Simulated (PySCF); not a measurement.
Geometry relaxation, with input and output: C3H8AlN

System: C3H8AlN, SMILES C=[CH][AlH][NH]C.
Method: PBE0-D3(BJ)/def2-SVP geometry optimisation, gas phase (PySCF 2.14.0).

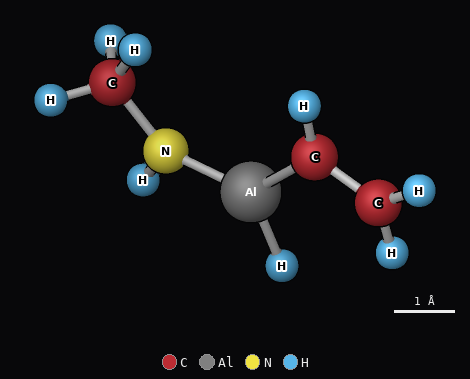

**Figure 1.** The starting structure (ball-and-stick view, seen at a tilt). Sticks mark near contacts. Bond lengths as drawn: Al–C 2.00 Å, Al–H 1.52 Å, Al–N 1.73 Å, C–C 1.36 Å, C–H 1.08 to 1.11 Å, C–N 1.48 Å and H–N 1.02 Å.

Key numbers

| quantity | value |
| --- | --- |
| outcome | converged |
| total energy | −415.785819 hartree |
| dipole moment | 1.03 D |
| point group | Cs |
| hardware | 1 CPU thread, shared host |
| wall time | 28 s |
| peak memory | 0.47 GiB |

The input
```
{"job": {"xc": "PBE0", "basis": "def2-SVP", "d3": "d3bj", "grid": 1, "shake": 0.01, "kind": "geom"}, "charge": 0, "multiplicity": 1}
C      2.918240     0.230310     0.412210
C      1.603170     0.221320     0.747730
Al     0.330130    -0.109430    -0.753250
N     -1.399000    -0.216880    -0.738490
C     -2.504920    -0.120390     0.242210
H      3.191280     0.106110    -0.626140
H      3.718520     0.426180     1.104950
H      1.376220     0.391700     1.795880
H      0.977210    -0.292140    -2.119820
H     -1.839230    -0.408310    -1.642910
H     -3.198610     0.701590     0.022420
H     -2.058470     0.084180     1.236510
H     -3.108710    -1.031140     0.308370
```

The first line tells a small driver script what to run in PySCF; the rest is the geometry in Å.

Command:
```bash
OMP_NUM_THREADS=1 python <driver script> task.json out
```

Log
```
step   0  E = -415.77809351  max force = 0.053106
step   1  E = -415.78297695  max force = 0.028223
step   2  E = -415.78542822  max force = 0.005252
step   3  E = -415.78556246  max force = 0.006173
step   4  E = -415.78579050  max force = 0.001354
step   5  E = -415.78580996  max force = 0.000421
step   6  E = -415.78581878  max force = 0.000208
optimisation converged
```

Trajectory as extended XYZ (Å, eV, eV/Å), 7 frames, from step=0 to step=6
```
13
Properties=species:S:1:pos:R:3:forces:R:3 step=0 energy=-11313.89820
C     2.9182    0.2303    0.4122   -1.6661   0.1527  -0.0576
C     1.6032    0.2213    0.7477    0.3752  -0.1822  -0.8177
Al    0.3301   -0.1094   -0.7532    1.2539   0.3021   1.3405
N    -1.3990   -0.2169   -0.7385   -2.7308  -0.1780   0.2858
C    -2.5049   -0.1204    0.2422    1.5489   0.3059  -0.0178
H     3.1913    0.1061   -0.6261    0.3924  -0.1672  -0.5426
H     3.7185    0.4262    1.1050    0.5348   0.0503   0.5362
H     1.3762    0.3917    1.7959   -0.1949   0.0379   0.4257
H     0.9772   -0.2921   -2.1198    0.4112  -0.1325  -0.9432
H    -1.8392   -0.4083   -1.6429    0.4263   0.0496   0.0319
H    -3.1986    0.7016    0.0224   -0.0391   0.2248  -0.1182
H    -2.0585    0.0842    1.2365   -0.3075  -0.1173  -0.1406
H    -3.1087   -1.0311    0.3084   -0.0042  -0.3459   0.0176
13
Properties=species:S:1:pos:R:3:forces:R:3 step=1 energy=-11314.03109
C     2.8472    0.2323    0.4404   -0.7674   0.1982  -0.0731
C     1.5247    0.2106    0.7081    0.0810  -0.1399  -0.5073
Al    0.3293   -0.1231   -0.8366    0.6860   0.2003   0.9365
N    -1.4198   -0.2276   -0.7951   -1.4513  -0.0990   0.2220
C    -2.4127   -0.1088    0.2737    0.8553   0.1858  -0.1911
H     3.1997    0.1114   -0.5834    0.2447  -0.1242  -0.2404
H     3.6109    0.4337    1.1893    0.2230  -0.0228   0.2507
H     1.2414    0.3764    1.7502   -0.1461   0.0019   0.1823
H     1.0036   -0.3060   -2.2141    0.2625  -0.0864  -0.6009
H    -1.9016   -0.4172   -1.6746    0.2381   0.0344   0.0233
H    -3.1127    0.7267    0.1104   -0.0265   0.1029  -0.0375
H    -1.8831    0.0914    1.2223   -0.2075  -0.0793  -0.0122
H    -3.0210   -1.0167    0.3992    0.0081  -0.1718   0.0476
13
Properties=species:S:1:pos:R:3:forces:R:3 step=2 energy=-11314.09779
C     2.7519    0.2438    0.4707    0.0677   0.0843   0.2559
C     1.4177    0.2015    0.6288    0.0808  -0.0661  -0.2540
Al    0.3245   -0.1360   -0.9482    0.1901   0.0467   0.1382
N    -1.4405   -0.2356   -0.8478   -0.1586  -0.0303   0.0316
C    -2.2880   -0.0929    0.3169    0.0609   0.0161  -0.2701
H     3.2656    0.1068   -0.4904   -0.1570  -0.0245  -0.0656
H     3.4244    0.4314    1.3171    0.0787  -0.0057   0.0249
H     1.0507    0.3572    1.6523   -0.0482   0.0021  -0.0221
H     1.0225   -0.3231   -2.3577    0.0001  -0.0179  -0.0712
H    -1.9696   -0.4229   -1.6964   -0.0258   0.0263   0.0974
H    -2.9909    0.7544    0.2211   -0.0427   0.0114   0.0481
H    -1.6752    0.0978    1.2114   -0.0127  -0.0241   0.0096
H    -2.8874   -0.9994    0.5117   -0.0334  -0.0185   0.0772
13
Properties=species:S:1:pos:R:3:forces:R:3 step=3 energy=-11314.10144
C     2.7590    0.2550    0.5009    0.0316  -0.0837  -0.2589
C     1.4217    0.1983    0.6052    0.0517   0.0601   0.3175
Al    0.3330   -0.1384   -0.9639   -0.0134  -0.0095  -0.1140
N    -1.4409   -0.2360   -0.8470    0.1542  -0.0075  -0.0335
C    -2.2794   -0.0910    0.3168   -0.0709  -0.0097  -0.0441
H     3.2368    0.1073   -0.4785    0.1545   0.0428   0.1015
H     3.4371    0.4336    1.3493   -0.0891  -0.0029  -0.0850
H     1.0247    0.3507    1.6191   -0.1054  -0.0051  -0.0148
H     1.0202   -0.3317   -2.3910   -0.0687   0.0024   0.0698
H    -1.9785   -0.4205   -1.6882   -0.0386   0.0033  -0.0110
H    -2.9848    0.7573    0.2321   -0.0110  -0.0151   0.0192
H    -1.6646    0.0958    1.2098    0.0209   0.0064   0.0315
H    -2.8785   -0.9972    0.5251   -0.0158   0.0185   0.0217
13
Properties=species:S:1:pos:R:3:forces:R:3 step=4 energy=-11314.10765
C     2.7739    0.2525    0.4877   -0.0124  -0.0014  -0.0084
C     1.4367    0.1970    0.6118    0.0696   0.0139   0.0468
Al    0.3338   -0.1386   -0.9529    0.0084   0.0031  -0.0178
N    -1.4395   -0.2356   -0.8391   -0.0066  -0.0115   0.0024
C    -2.2984   -0.0926    0.3121    0.0318   0.0079   0.0069
H     3.2759    0.1159   -0.4800   -0.0137  -0.0019   0.0069
H     3.4453    0.4361    1.3375   -0.0107   0.0019  -0.0092
H     1.0430    0.3501    1.6270   -0.0339  -0.0090  -0.0152
H     1.0091   -0.3339   -2.3798   -0.0365  -0.0036   0.0114
H    -1.9731   -0.4189   -1.6836    0.0038   0.0008  -0.0348
H    -3.0046    0.7541    0.2203    0.0017  -0.0031  -0.0051
H    -1.6956    0.0948    1.2142   -0.0028   0.0035   0.0189
H    -2.9008   -0.9979    0.5146    0.0011  -0.0005  -0.0030
13
Properties=species:S:1:pos:R:3:forces:R:3 step=5 energy=-11314.10818
C     2.7657    0.2535    0.4915   -0.0093   0.0096   0.0111
C     1.4290    0.1953    0.6129    0.0216  -0.0029  -0.0119
Al    0.3342   -0.1409   -0.9593    0.0128   0.0048   0.0145
N    -1.4383   -0.2377   -0.8452   -0.0007  -0.0091   0.0025
C    -2.2862   -0.0915    0.3137   -0.0031   0.0015  -0.0109
H     3.2688    0.1181   -0.4753   -0.0034  -0.0025  -0.0026
H     3.4348    0.4401    1.3418    0.0056  -0.0001   0.0059
H     1.0257    0.3457    1.6246   -0.0082  -0.0027  -0.0074
H     1.0044   -0.3371   -2.3861   -0.0111  -0.0040  -0.0068
H    -1.9747   -0.4194   -1.6890   -0.0014   0.0069   0.0117
H    -2.9915    0.7563    0.2262   -0.0018   0.0005   0.0001
H    -1.6768    0.0958    1.2121   -0.0004  -0.0005  -0.0071
H    -2.8892   -0.9951    0.5218   -0.0005  -0.0016   0.0009
13
Properties=species:S:1:pos:R:3:forces:R:3 step=6 energy=-11314.10842
C     2.7682    0.2563    0.4951    0.0023   0.0026   0.0000
C     1.4312    0.1934    0.6080   -0.0005  -0.0013  -0.0040
Al    0.3346   -0.1432   -0.9629    0.0085   0.0020   0.0071
N    -1.4379   -0.2390   -0.8444    0.0057  -0.0055  -0.0018
C    -2.2852   -0.0912    0.3142   -0.0107   0.0002   0.0064
H     3.2774    0.1226   -0.4686   -0.0009   0.0001  -0.0024
H     3.4316    0.4439    1.3498    0.0020   0.0007   0.0038
H     1.0212    0.3416    1.6173   -0.0052  -0.0004   0.0010
H     0.9955   -0.3412   -2.3937   -0.0045  -0.0030  -0.0066
H    -1.9759   -0.4189   -1.6874    0.0022   0.0038   0.0040
H    -2.9902    0.7569    0.2265    0.0000  -0.0001  -0.0004
H    -1.6758    0.0961    1.2125    0.0004   0.0006  -0.0063
H    -2.8889   -0.9943    0.5233    0.0006   0.0003  -0.0009
```

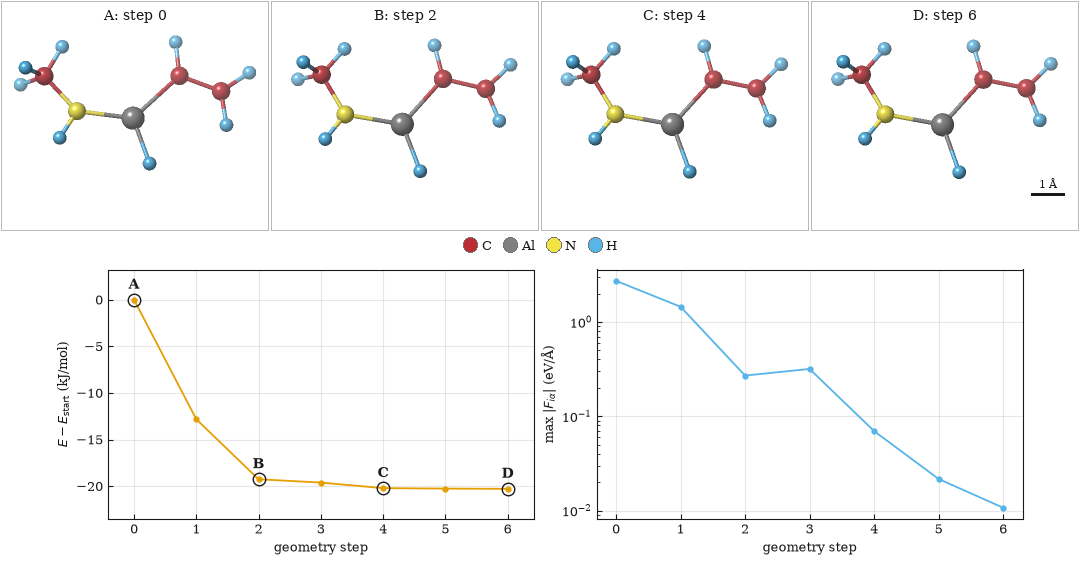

**Figure 2.** Frames of the relaxation (ball-and-stick view, seen at a tilt) above the curves, on which the letters mark them (steps are counted from 0).

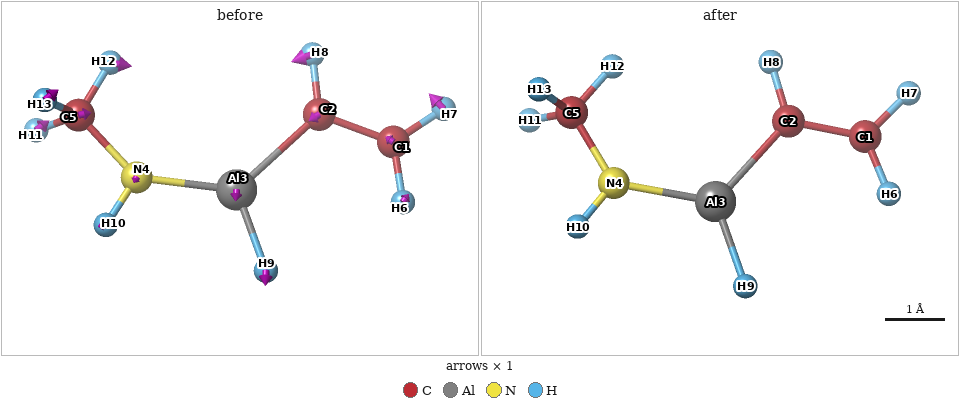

**Figure 3.** Before (left) and after (right) the relaxation, at one scale (ball-and-stick view, seen at a tilt). The pink arrows give the displacements, at true length. After 6 geometry steps the energy has fallen by 20.3 kJ/mol. The largest force component goes from 2.7 to 0.011 eV/Å. The atom that moves furthest after the best rigid fit is H8 (0.40 Å). Largest moves by element: H 0.40 Å, C 0.23 Å, Al 0.21 Å, N 0.11 Å. Among the contacts that change: Al3–H9 1.523 → 1.588 Å, C2–Al3 1.996 → 1.945 Å, Al3–N4 1.733 → 1.779 Å, N4–C5 1.481 → 1.443 Å. Among the angles that change: Al3–N4–C5 138.3° → 129.3°, C2–Al3–N4 129.8° → 121.1°, C5–N4–H10 106.0° → 111.9°. (Atoms are counted from 1 in the order of the input.)

Hardware: one thread of Arm Neoverse V2. The machine was shared with other jobs.
